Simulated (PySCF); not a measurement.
Geometry relaxation, with input and output: C$_{2}$H$_{8}$Si$_{2}$

System: C$_{2}$H$_{8}$Si$_{2}$, SMILES C1[SiH2]C[SiH2]1.
Method: PBE0-D3(BJ)/def2-SVP geometry optimisation, gas phase (PySCF 2.14.0).

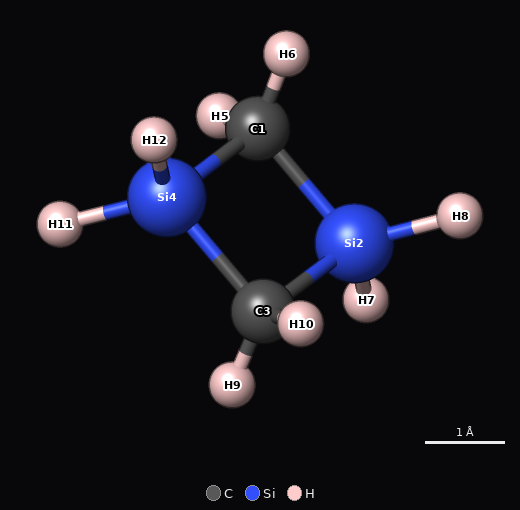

**Figure 1.** The input geometry (ball-and-stick view, seen at a tilt; atoms are numbered from 1 in the order of the input). Bond lengths as drawn: C–H 1.06 to 1.10 Å, C–Si 1.89 to 1.93 Å and H–Si 1.47 to 1.49 Å.

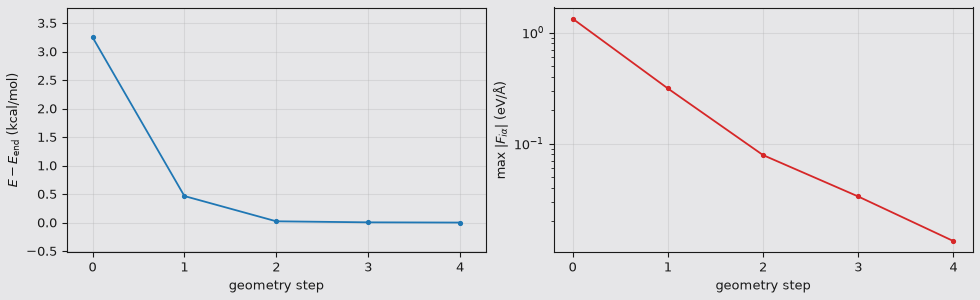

**Figure 2.** Progress of the relaxation, step by step (steps are counted from 0).

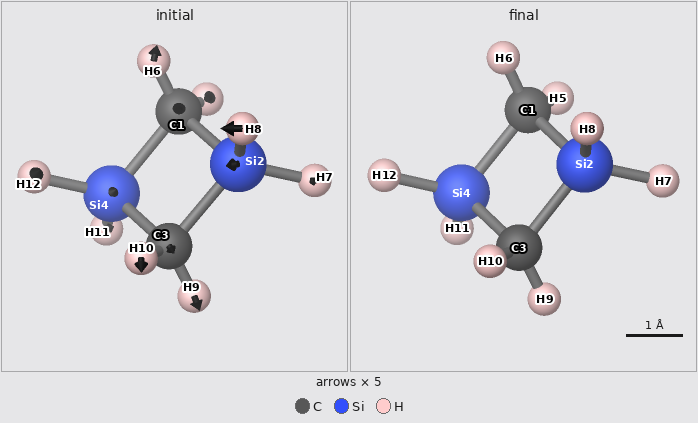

**Figure 3.** Before (left) and after (right) the relaxation, at one scale (ball-and-stick view, seen at a tilt). The black arrows give the displacements, magnified 5 times. The largest move after the best rigid fit is that of H8, 0.080 Å. Largest moves by element: H 0.080 Å, C 0.054 Å, Si 0.054 Å. Among the contacts that change: C1–H6 1.065 → 1.100 Å, C3–H9 1.069 → 1.101 Å, Si2–H8 1.466 → 1.496 Å, Si2–C3 1.935 → 1.906 Å. Among the angles that change: C1–Si2–C3 88.2° → 92.1°, Si2–C1–Si4 91.6° → 87.9°, Si2–C3–Si4 91.1° → 87.9°. The energy falls by 3.25 kcal/mol in 4 geometry steps. The largest force component goes from 1.3 to 0.013 eV/Å. (Atoms are counted from 1 in the order of the input.)

These pictures come from the run below.

## The input
```
{"job": {"xc": "PBE0", "basis": "def2-SVP", "d3": "d3bj", "grid": 1, "shake": 0.01, "kind": "geom"}, "charge": 0, "multiplicity": 1}
C      0.276510     0.349890     1.250170
Si     1.339700    -0.267620    -0.201530
C     -0.276680    -0.379390    -1.258500
Si    -1.312170     0.266290     0.190770
H      0.501130     1.370780     1.576860
H      0.257080    -0.253380     2.127190
H      2.339070     0.701610    -0.693110
H      2.019650    -1.542550     0.046940
H     -0.265110     0.259700    -2.115560
H     -0.504410    -1.383390    -1.577730
H     -2.007830     1.547950    -0.049850
H     -2.327240    -0.698170     0.695310
```

The first line tells a small driver script what to run in PySCF; the rest is the geometry in Å.

Command:
```bash
OMP_NUM_THREADS=1 python <driver script> task.json out
```

## What the program printed
```
step   0  E = -659.42762556  max force = 0.025926
step   1  E = -659.43206675  max force = 0.006111
step   2  E = -659.43277279  max force = 0.001537
step   3  E = -659.43280185  max force = 0.000651
step   4  E = -659.43280801  max force = 0.000259
optimisation converged
```

## Trajectory as extended XYZ (Å, eV, eV/Å), 5 frames, from step=0 to step=4
```
12
Properties=species:S:1:pos:R:3:forces:R:3 step=0 energy=-17943.93967
C     0.2765    0.3499    1.2502   -0.1465   0.9813  -0.5707
Si    1.3397   -0.2676   -0.2015   -1.3332   0.2884  -0.0044
C    -0.2767   -0.3794   -1.2585    0.6152  -0.0364   0.7147
Si   -1.3122    0.2663    0.1908    0.6830  -0.4727   0.1001
H     0.5011    1.3708    1.5769    0.1561   0.2326   0.0945
H     0.2571   -0.2534    2.1272    0.0355  -0.8280   1.1047
H     2.3391    0.7016   -0.6931    0.1970   0.2634  -0.1329
H     2.0196   -1.5426    0.0469    0.2142  -0.5122   0.0567
H    -0.2651    0.2597   -2.1156   -0.0324   0.6230  -1.0385
H    -0.5044   -1.3834   -1.5777   -0.2556  -0.7488  -0.3239
H    -2.0078    1.5479   -0.0498   -0.0518   0.3360  -0.0547
H    -2.3272   -0.6982    0.6953   -0.0816  -0.1266   0.0545
12
Properties=species:S:1:pos:R:3:forces:R:3 step=1 energy=-17944.06052
C     0.1111    0.4333    1.2434   -0.0788  -0.2393   0.0994
Si    1.2494   -0.1577   -0.1577    0.3142  -0.1559  -0.1800
C    -0.1921   -0.4130   -1.3853    0.0604   0.0241   0.0267
Si   -1.3309    0.1392    0.0299   -0.3102   0.3000   0.0729
H     0.2575    1.4780    1.5582   -0.0216  -0.0002  -0.0826
H     0.0906   -0.1916    2.1572    0.0480   0.0687  -0.2280
H     2.2355    0.8729   -0.6080    0.0214   0.0013   0.0103
H     1.9712   -1.4383    0.1295    0.0216   0.0490   0.0577
H    -0.1757    0.2450   -2.2730   -0.0253  -0.0520   0.1702
H    -0.3489   -1.4491   -1.7310    0.0649   0.0894   0.0692
H    -2.0781    1.4039   -0.2631   -0.0598  -0.0530  -0.0220
H    -2.2878   -0.9135    0.4838   -0.0347  -0.0321   0.0065
12
Properties=species:S:1:pos:R:3:forces:R:3 step=2 energy=-17944.07973
C     0.1110    0.4222    1.2284   -0.0487  -0.0418   0.0315
Si    1.2682   -0.1629   -0.1648   -0.0194  -0.0414  -0.0679
C    -0.1918   -0.4074   -1.3698    0.0261   0.0012   0.0244
Si   -1.3517    0.1504    0.0333    0.0271   0.0790   0.0409
H     0.2582    1.4667    1.5404    0.0033   0.0215   0.0053
H     0.0992   -0.2056    2.1327    0.0190   0.0038  -0.0145
H     2.2544    0.8704   -0.6107    0.0070  -0.0099   0.0062
H     1.9954   -1.4348    0.1409    0.0147   0.0217   0.0165
H    -0.1800    0.2505   -2.2518   -0.0077  -0.0022  -0.0086
H    -0.3439   -1.4419   -1.7122    0.0104  -0.0062  -0.0203
H    -2.1071    1.4075   -0.2676   -0.0236  -0.0328  -0.0063
H    -2.3100   -0.9058    0.4850   -0.0083   0.0072  -0.0073
12
Properties=species:S:1:pos:R:3:forces:R:3 step=3 energy=-17944.08053
C     0.1116    0.4206    1.2287   -0.0224   0.0070   0.0018
Si    1.2683   -0.1645   -0.1676   -0.0226  -0.0105  -0.0225
C    -0.1928   -0.4068   -1.3694    0.0059  -0.0023   0.0161
Si   -1.3523    0.1539    0.0354    0.0335   0.0151   0.0180
H     0.2603    1.4654    1.5417    0.0056  -0.0008   0.0032
H     0.1038   -0.2085    2.1314    0.0056  -0.0050   0.0015
H     2.2556    0.8679   -0.6123    0.0058  -0.0025   0.0016
H     1.9990   -1.4324    0.1439    0.0087   0.0055   0.0057
H    -0.1826    0.2508   -2.2517    0.0002   0.0009  -0.0078
H    -0.3440   -1.4411   -1.7133   -0.0017  -0.0005  -0.0114
H    -2.1135    1.4058   -0.2683   -0.0122  -0.0087  -0.0036
H    -2.3116   -0.9022    0.4852   -0.0064   0.0019  -0.0026
12
Properties=species:S:1:pos:R:3:forces:R:3 step=4 energy=-17944.08069
C     0.1128    0.4204    1.2291   -0.0051   0.0133  -0.0060
Si    1.2676   -0.1654   -0.1698   -0.0039   0.0011   0.0005
C    -0.1942   -0.4062   -1.3694   -0.0023  -0.0048   0.0050
Si   -1.3517    0.1554    0.0376    0.0094  -0.0059   0.0013
H     0.2635    1.4647    1.5430    0.0043  -0.0037   0.0022
H     0.1073   -0.2100    2.1310   -0.0005  -0.0043   0.0010
H     2.2561    0.8662   -0.6140    0.0009  -0.0004  -0.0007
H     2.0006   -1.4312    0.1448    0.0021  -0.0002  -0.0007
H    -0.1848    0.2515   -2.2519    0.0025   0.0016   0.0003
H    -0.3463   -1.4400   -1.7149   -0.0043   0.0024  -0.0036
H    -2.1171    1.4043   -0.2677   -0.0030   0.0004   0.0002
H    -2.3119   -0.9007    0.4862   -0.0003   0.0004   0.0006
```

## Results in brief

- outcome: converged
- total energy: −659.432808 hartree
- dipole moment: 0.02 D
- point group: D2h
- hardware: 1 CPU thread, shared host
- wall time: 18 s
- peak memory: 0.44 GiB

Hardware used: one thread of Arm Neoverse V1. The machine was shared with other jobs.
